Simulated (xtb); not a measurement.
**CH6AlNSi (SMILES C[SiH]1[NH][AlH]1): GFN2-xTB**

What is the adiabatic electron affinity of CH6AlNSi at GFN2-xTB? 

The results are computed with xtb 6.7.1 later snapshot.

2 further runs of the same task are left out: 1 that didn't finish, 1 set aside as unsound or not needed.

## Step 1: The system as given

CH6AlNSi: 10 atoms, total charge 0, spin state singlet. SMILES: `C[SiH]1[NH][AlH]1`. The shape comes from a force field and isn't a relaxed structure. The run starts from this shape.

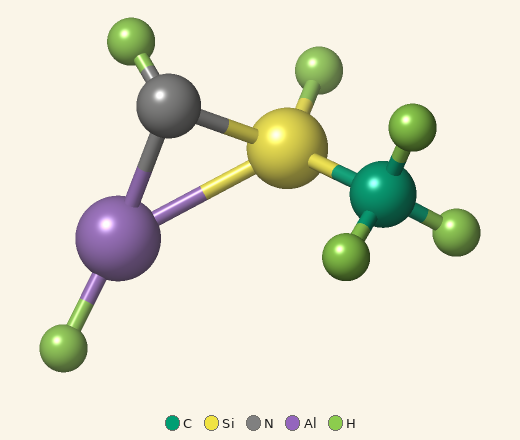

The structure, seen from a chosen angle (carbon teal, silicon yellow, nitrogen grey, aluminium purple, hydrogen green).

## Step 2: A geometry optimisation at GFN2-xTB

mol.xyz

```xyz
10
start
C     -1.47190     0.28450    -0.45930
Si    -0.07030    -0.72360     0.04610
N      0.87930     0.15620     1.26780
Al     2.10290     0.22850    -0.27750
H     -2.04080    -0.16500    -1.33730
H     -2.22080     0.45170     0.38130
H     -1.13680     1.33440    -0.77970
H     -0.28080    -2.09030     0.45940
H      1.33830    -0.54610     1.95410
H      2.98390     1.01860    -1.25190
```

Run with:

```
xtb mol.xyz --opt --json -u 0 > mol.out
```

The log of the run:

```text
* xtb version 6.7.1
[...]
          :  # basis functions                  34          :
[...]
          :  # electrons                        22          :
[...]
          :  Hamiltonian                  GFN2-xTB          :
[...]
          :  net charge                          0          :
          :  unpaired electrons                  0          :
[...]
   *** convergence criteria satisfied after 18 iterations ***
[...]
   *** GEOMETRY OPTIMIZATION CONVERGED AFTER 19 ITERATIONS ***
[...]
   *** convergence criteria satisfied after 3 iterations ***
[...]
         ::                     SUMMARY                     ::
         :::::::::::::::::::::::::::::::::::::::::::::::::::::
         :: total energy             -10.881298797311 Eh    ::
         :: gradient norm              0.000556888699 Eh/a0 ::
         :: HOMO-LUMO gap              2.020645839219 eV    ::
         ::.................................................::
         :: SCC energy               -11.004184517644 Eh    ::
         :: -> isotropic ES            0.044920715823 Eh    ::
         :: -> anisotropic ES          0.007250478332 Eh    ::
         :: -> anisotropic XC         -0.003972357339 Eh    ::
         :: -> dispersion             -0.005286654565 Eh    ::
         :: repulsion energy           0.122885720333 Eh    ::
         :: add. restraining           0.000000000000 Eh    ::
         :: total charge              -0.000000000000 e     ::
         :::::::::::::::::::::::::::::::::::::::::::::::::::::
[...]
        11        2.0000           -0.3236534              -8.8071 (HOMO)
        12                         -0.2493960              -6.7864 (LUMO)
[...]
     #   Z          covCN         q      C6AA      α(0)
     1   6          3.647    -0.200    24.824     7.159
     2  14          3.508     0.441   101.784    19.505
     3   7          2.455    -0.475    32.634     8.483
     4  13          2.567     0.269    96.780    20.137
     5   1          0.925     0.012     2.854     2.642
     6   1          0.925     0.030     2.587     2.515
     7   1          0.925     0.013     2.837     2.634
     8   1          0.911    -0.085     5.057     3.518
     9   1          0.860     0.115     1.667     2.022
    10   1          0.870    -0.122     6.418     3.967
[...]
molecular dipole:
                 x           y           z       tot (Debye)
 q only:       -0.047      -0.358      -0.501
   full:       -0.226      -0.077      -0.146       0.711
molecular quadrupole (traceless):
[...]
          | TOTAL ENERGY              -10.881298797311 Eh   |
          | GRADIENT NORM               0.000556888699 Eh/α |
          | HOMO-LUMO GAP               2.020645839219 eV   |
           -------------------------------------------------
[...]
```

Standard error:

```text
normal termination of xtb
```

Run time: 0.094 s. Hardware: 1 thread of Arm Neoverse V2, shared host.

Steps, from the record of the run:

```tsv
step	energy from the first frame kept (eV)
0	0.0000
1	-0.5167
2	-0.8223
3	-0.9845
4	-1.0837
5	-1.0509
6	-1.1773
7	-1.2028
8	-1.2392
9	-1.2618
10	-1.2775
11	-1.2885
12	-1.2908
13	-1.2935
14	-1.2956
15	-1.2969
16	-1.2975
17	-1.2977
18	-1.2977
```

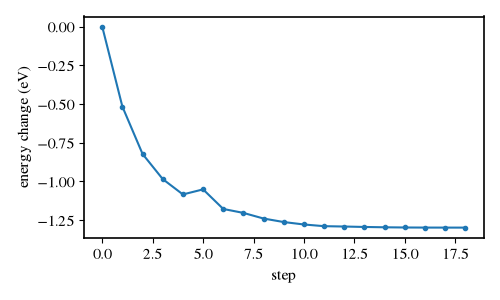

Energy along the run.

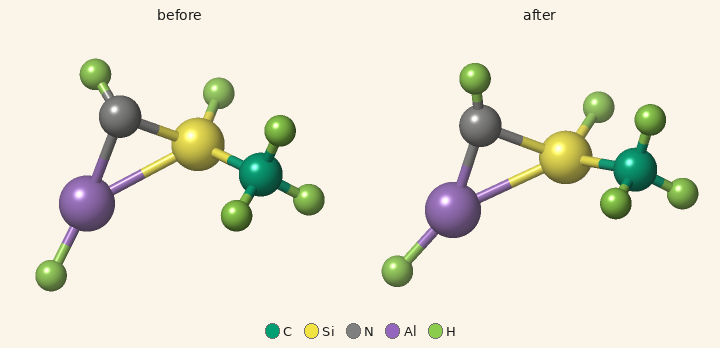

Before and after, at one scale.

After the run. Bond lengths: C1–Si2 1.915 Å, Si2–N3 1.843 Å, Si2–Al4 2.369 Å, N3–Al4 1.797 Å, C1–H5 1.086 Å, C1–H6 1.088 Å, C1–H7 1.087 Å, Si2–H8 1.488 Å, N3–H9 1.016 Å, Al4–H10 1.588 Å. Some angles: C1–Si2–N3 113.9°, C1–Si2–Al4 125.0°, N3–Si2–Al4 48.6°, Si2–N3–Al4 81.2°, Si2–Al4–N3 50.3°, C1–Si2–H8 104.2°, N3–Si2–H8 112.3°, Al4–Si2–H8 130.8°, Si2–C1–H5 111.0°, Si2–C1–H6 111.8°.

## Step 3: The doublet anion: an optimisation with harmonic vibrations at GFN2-xTB

coord

```
$coord angs
    -1.5943940     0.2614050    -0.3756810  C
     0.0460670    -0.7061580    -0.1802620  Si
     1.1832220    -0.0002320     1.0868690  N
     2.2100940     0.2387190    -0.3684870  Al
    -2.1804620    -0.1277450    -1.2034260  H
    -2.2098580     0.1985920     0.5188760  H
    -1.4050970     1.3138560    -0.5701870  H
    -0.3836810    -2.0908780     0.1554670  H
     0.9271900     0.0668550     2.0675460  H
     3.4899200     0.7944850    -1.1277120  H
$end
```

Run with:

```
xtb coord -c -1 -u 1 --molden --ohess > out.txt 2> xtb.err
```

The log of the run:

```text
* xtb version 6.7.1
[...]
          :  # basis functions                  34          :
[...]
          :  # electrons                        23          :
[...]
          :  Hamiltonian                  GFN2-xTB          :
[...]
          :  net charge                         -1          :
          :  unpaired electrons                  1          :
[...]
   *** convergence criteria satisfied after 17 iterations ***
[...]
   *** GEOMETRY OPTIMIZATION CONVERGED AFTER 27 ITERATIONS ***
[...]
   *** convergence criteria satisfied after 3 iterations ***
[...]
         ::                     SUMMARY                     ::
         :::::::::::::::::::::::::::::::::::::::::::::::::::::
         :: total energy             -11.045361330523 Eh    ::
         :: gradient norm              0.000314521048 Eh/a0 ::
         :: HOMO-LUMO gap              2.333984101204 eV    ::
         ::.................................................::
         :: SCC energy               -11.155632173472 Eh    ::
         :: -> isotropic ES            0.147612567188 Eh    ::
         :: -> anisotropic ES          0.007402761574 Eh    ::
         :: -> anisotropic XC         -0.001069675706 Eh    ::
         :: -> dispersion             -0.007448909239 Eh    ::
         :: repulsion energy           0.110270842948 Eh    ::
         :: add. restraining           0.000000000000 Eh    ::
         :: total charge              -1.000000000000 e     ::
         :::::::::::::::::::::::::::::::::::::::::::::::::::::
[...]
        12        1.0000           -0.0766170              -2.0849 (HOMO)
        13                          0.0091554               0.2491 (LUMO)
[...]
     #   Z          covCN         q      C6AA      α(0)
     1   6          3.641    -0.174    24.296     7.088
     2  14          3.465     0.314   107.126    20.121
     3   7          2.460    -0.529    34.309     8.698
     4  13          2.421     0.099   105.177    21.306
     5   1          0.924    -0.066     4.499     3.317
     6   1          0.924    -0.047     4.026     3.138
     7   1          0.925    -0.057     4.260     3.228
     8   1          0.890    -0.220    12.479     5.529
     9   1          0.860     0.043     2.428     2.441
    10   1          0.749    -0.363    38.589     9.805
[...]
molecular dipole:
                 x           y           z       tot (Debye)
 q only:       -1.938       0.079      -0.467
   full:       -2.452       0.292       0.360       6.343
molecular quadrupole (traceless):
[...]
          | TOTAL ENERGY              -11.045361330538 Eh   |
          | TOTAL ENTHALPY            -10.976071514192 Eh   |
          | TOTAL FREE ENERGY         -11.015553009796 Eh   |
          | GRADIENT NORM               0.000314698967 Eh/α |
[...]
```

Standard error:

```text
normal termination of xtb
```

It also wrote vibspectrum:

```text
$vibrational spectrum
#  mode     symmetry     wave number   IR intensity    selection rules
#                         cm**(-1)      (km*mol⁻¹)        IR
     1                      -0.00         0.00000          -
     2                      -0.00         0.00000          -
     3                      -0.00         0.00000          -
     4                      -0.00         0.00000          -
     5                       0.00         0.00000          -
     6                       0.00         0.00000          -
     7        a             62.35         3.53142         YES
     8        a            128.19        64.17799         YES
     9        a            138.60         0.43264         YES
    10        a            196.70         3.88190         YES
    11        a            301.14        86.39026         YES
    12        a            348.29        11.97906         YES
    13        a            514.30        57.91181         YES
    14        a            538.28        43.48453         YES
    15        a            630.99        38.20503         YES
    16        a            642.58       145.44722         YES
    17        a            688.29        43.41406         YES
    18        a            743.90        62.16068         YES
    19        a            803.97       239.10985         YES
    20        a            837.99       124.31724         YES
    21        a            933.60      1754.29600         YES
    22        a           1018.48        43.11669         YES
    23        a           1362.03         7.58031         YES
    24        a           1539.44         9.03075         YES
    25        a           1546.58         5.66783         YES
    26        a           1607.81       859.06878         YES
    27        a           2943.94       129.98863         YES
    28        a           2967.72       151.07602         YES
    29        a           2985.61        69.22250         YES
    30        a           3232.33       197.60420         YES
$end
```

Wall time 0.33 s (1 thread of Arm Neoverse V2, shared host).

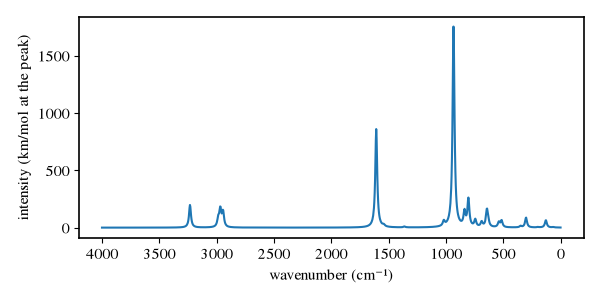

Harmonic infrared spectrum, unscaled, lines broadened by 10 cm⁻¹.

## Step 4: What came out

Level: GFN2-xTB.

| quantity | value |
| --- | --- |
| run 1, GFN2-xTB: total energy at the end | -10.88130 Eh |
| run 1, GFN2-xTB: dipole moment | 0.71 D |
| run 1, GFN2-xTB: HOMO energy | -8.81 eV |
| run 1, GFN2-xTB: LUMO energy | -6.79 eV |
| run 1, GFN2-xTB: HOMO–LUMO gap | 2.02 eV |
| run 1, GFN2-xTB: dispersion energy | -13.88 kJ/mol |
| run 1, GFN2-xTB: mean polarisability (D4 model) | 72.6 bohr³ |
| doublet anion: total energy at the end | -11.04536 Eh |
| doublet anion: HOMO energy (partly filled) | -2.08 eV |
| doublet anion: LUMO energy | 0.25 eV |
| doublet anion: dispersion energy | -19.56 kJ/mol |
| doublet anion: mean polarisability (D4 model) | 84.7 bohr³ |
| doublet anion: lowest harmonic wavenumber | 62 cm⁻¹ |
| doublet anion: highest harmonic wavenumber | 3232 cm⁻¹ |
| doublet anion: zero-point energy | 159.8 kJ/mol |
| adiabatic electron affinity (to the doublet anion, no zero-point term) | 4.464 eV |

In words: No empirical shift is applied, and without it xTB methods put this difference several eV too high. The adiabatic electron affinity (to the doublet anion, no zero-point term) is 4.46 eV (103 kcal/mol). The optimisation (run 1, GFN2-xTB) took 19 steps and changed the energy by -1.298 eV. Mulliken charges (run 1, GFN2-xTB) run from -0.47 on N3 to +0.44 on Si2. All 24 modes (doublet anion) are real, so the shape is a minimum at this level.
